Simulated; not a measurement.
**Single-point calculation, with input and output: C₂H₂O₃ (charge +1)**

- system: C₂H₂O₃, charge +1, multiplicity 2
- method: UHF, mp2/LANL2DZ

The geometry comes from this level: PBE0-D4/def2-TZVP.

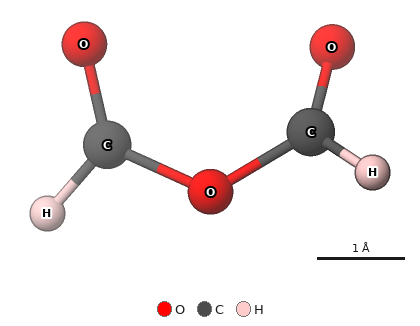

Figure 1. The input geometry (ball-and-stick view, seen at a tilt).

### The input
```yaml
crystal:
  periodic: [false, false, false]
  atoms:
    - {symbol: O, position_ang: [0.038625, 0.423789, 1.775707]}
    - {symbol: C, position_ang: [0.199705, -0.550739, 1.101720]}
    - {symbol: O, position_ang: [0.331879, -0.549566, -0.290983]}
    - {symbol: C, position_ang: [-0.120338, 0.444025, -1.097447]}
    - {symbol: O, position_ang: [-0.992656, 1.210496, -0.791958]}
    - {symbol: H, position_ang: [0.320444, -1.568407, 1.502681]}
    - {symbol: H, position_ang: [0.308925, 0.424330, -2.072499]}
basis:
  gaussian: {orbitals: LANL2DZ}
total_charge: 1
magnetization: {spin_polarized: true, initial_magnetization: 1}
hamiltonian: {xc: {name: HF}}
correlation: {method: mp2}
output: {forces: true}
```

Run on 2 threads of Arm Neoverse V1, 23 GiB of memory available, shared host.

Run as:
```bash
dft run in.yaml --threads 2 --pin off --events-out ev --progress --plain --max-ram 4352MiB
```

### Log
```
Error: [file] can't be read: No such file or directory (os error 2)
```

### Outcome

- outcome: refused by the program

### Diagnosis

A setting was made wrong on purpose: basis. The program refused the input: “[file] can't be read: No such file or directory (os error 2)”

The run behind this (7 atoms in its input) lasted 0.05 s of wall time on 2 threads of Arm Neoverse V1. The machine was shared, so the time is rough. The program was a development build.
